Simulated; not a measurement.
## Electronic structure of CH2BrFSn (SMILES F[CH2][Sn][Br]) in real space

Input

```
crystal:
  periodic: [false, false, false]
  atoms:
    - {symbol: C, position_ang: [-0.190970, 0.704523, -0.058552]}
    - {symbol: Br, position_ang: [0.171270, -2.667138, -0.459567]}
    - {symbol: F, position_ang: [0.179238, 2.018926, 0.133653]}
    - {symbol: Sn, position_ang: [1.613236, -0.597976, -0.096705]}
    - {symbol: H, position_ang: [-0.748546, 0.607402, -1.008729]}
    - {symbol: H, position_ang: [-0.872197, 0.384732, 0.751901]}
basis:
  gaussian:
    orbitals: def2-TZVPD
total_charge: 0
hamiltonian:
  xc: {name: PBE0}
output: {forces: true, orbitals: {seedname: orbitals}}
```

Run with:

```sh
dft run input.yaml --threads 1 --pin off --max-ram 2610MiB --events-out events.jsonl --progress --plain --runs-dir runs
```

Geometry: PBE0-D3(BJ)/def2-SVP; core potentials replace the inner electrons of Sn.

These are results of isolated molecule in a Gaussian basis; Kohn-Sham density functional theory, functional PBE0, not measurements.

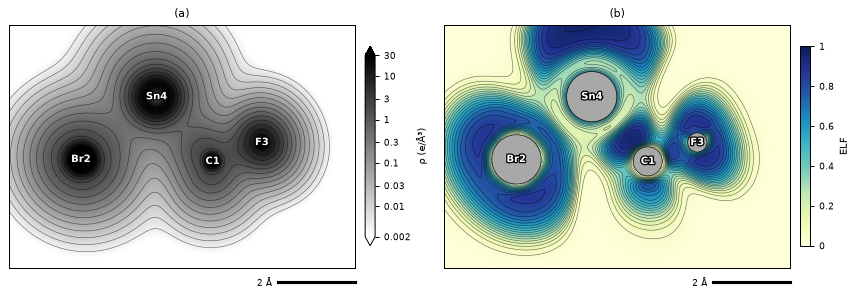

Figure 1. (a) electron density; (b) ELF on the plane of atoms F3, C1 and Sn4. Grey discs cover the atomic cores in the ELF map.

### Describe what can be read from this map.

The plane passes through C, Br, F and Sn nuclei. C–F (1.38 Å): the density is about 2.1 e/Å³ at the midpoint, with its minimum of 1.7 e/Å³ about 0.5 Å from C; the ELF peaks at about 0.85 between the atoms; a shared but strongly polarised pair. C–Sn (2.23 Å): ρ is about 0.66 e/Å³ halfway; the ELF peaks at about 0.95 in the valence shell of C, 0.7 Å from its nucleus, and drops to about 0.20 between the two atoms. Sn–Br (2.55 Å): ρ is about 0.48 e/Å³ halfway; the ELF peaks at about 0.75 in the valence shell of Br, 1.0 Å from its nucleus, and drops to about 0.15 between the two atoms. The ELF also peaks beside Br2 and F3, away from the bonds: lone-pair regions.

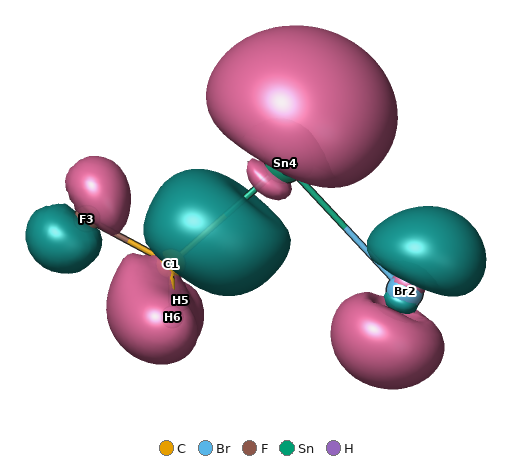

Figure 2. The HOMO at ±0.1 Å⁻³ᐟ² (teal and pink are the two phases), seen across its widest extent.

### Describe this orbital and give its energy.

It lies mainly on Sn4 (about 45 %), C1 (about 25 %), Br2 (about 15 %) and F3 (about 10 %). Its energy is −6.83 eV.

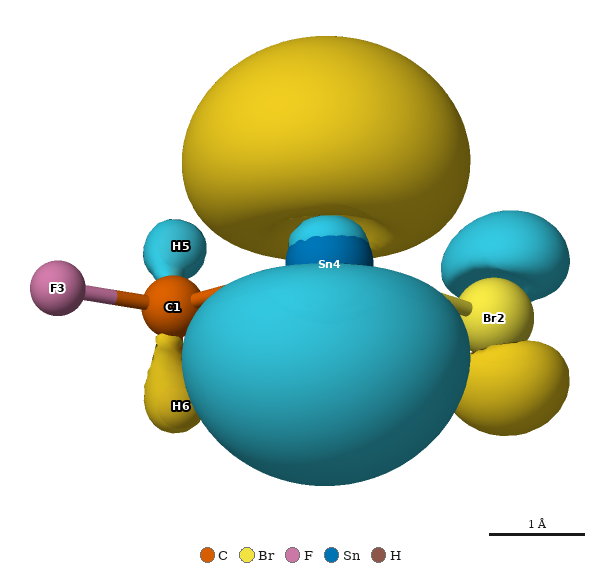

Figure 3. The LUMO at ±0.1 Å⁻³ᐟ² (yellow and cyan are the two phases), seen from one side.

### What is the character of this orbital?

By Hirshfeld shares it lies mainly on Sn4 (about 85 %) and Br2 (about 10 %). Its energy is −3.09 eV.

The run behind this (6 atoms in its input) took 38 s on one thread of AMD EPYC (Zen 3). The host was shared, so the time is rough. The program was a development build.
